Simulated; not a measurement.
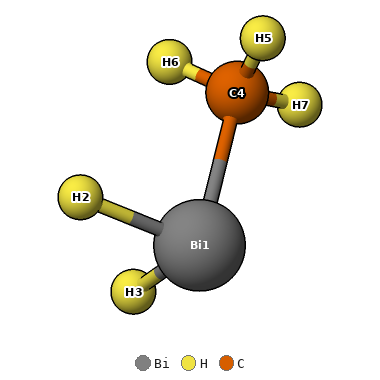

The system is CH₅Bi with the probe H2O; the picture shows it without the atoms that are moved over the map. The probe is moved over a plane parallel to the molecule's main plane, 2.78 Å above it. Coordinates scanned: (1) x of the probe's H atom; (2) y of the probe's H atom. Nothing is relaxed (molecule and probe rigid, the probe upright with H nearest the plane). Grid: 11 × 9 points. Points are written as (first, second). All energies are given in kcal/mol relative to the lowest grid point. These are results of RKS PBE0-D4/def2-SVPD, not measurements.

Range: x of the probe's H atom from −3.20 to 3.20 Å; y of the probe's H atom from −2.56 to 2.56 Å.

Question: What will the energy surface look like?

Answer: The lowest grid point is at (−1.92 Å, 0.00 Å). There is a further well near (2.56 Å, 0.00 Å) (0.84 kcal/mol above the lowest at that grid point). The highest grid point, (0.64 Å, 0.00 Å), lies 1.82 kcal/mol above the lowest. On the interpolated surface the easiest way out of the lowest well to the well at about (2.39 Å, 0.04 Å) passes a barrier of about 1 kcal/mol. Fitted over the points near the minimum, the curvatures are about 0.0013 and 0.028 eV/Å² along the soft and the stiff direction.

```
y of the probe's H atom ↓, x of the probe's H atom →  −3.20  −2.56  −1.92  −1.28  −0.64  0.00  0.64  1.28  1.92  2.56  3.20
                                                2.56   1.04   0.90   0.84   0.87   0.98  1.10  1.21  1.31  1.42  1.53  1.62
                                                1.92   0.79   0.57   0.44   0.47   0.61  0.79  0.95  1.06  1.18  1.32  1.48
                                                1.28   0.61   0.32   0.14   0.16   0.36  0.68  0.95  1.03  1.01  1.09  1.30
                                                0.64   0.53   0.21   0.02   0.05   0.35  0.88  1.40  1.38  0.99  0.91  1.14
                                                0.00   0.51   0.19   0.00   0.04   0.40  1.09  1.82  1.66  0.98  0.84  1.07
                                               −0.64   0.53   0.21   0.02   0.05   0.35  0.89  1.41  1.39  1.00  0.91  1.14
                                               −1.28   0.61   0.32   0.14   0.16   0.37  0.69  0.96  1.04  1.01  1.09  1.30
                                               −1.92   0.79   0.57   0.44   0.47   0.61  0.79  0.95  1.06  1.18  1.32  1.48
                                               −2.56   1.04   0.90   0.84   0.87   0.98  1.10  1.21  1.31  1.42  1.53  1.62
```

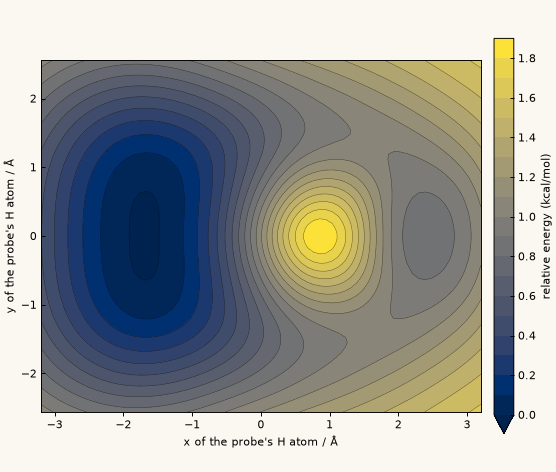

Drawn: filled contours. Between grid points the surface is interpolated.

Each point was launched as `dft run input.yaml --threads 1 --pin off --max-ram 2560MiB --backend cpu --events-out ev --progress --plain --runs-dir out`. Time for the 99 points that were run: 13 min on 1 thread of Arm Neoverse V1, with other jobs on the host.
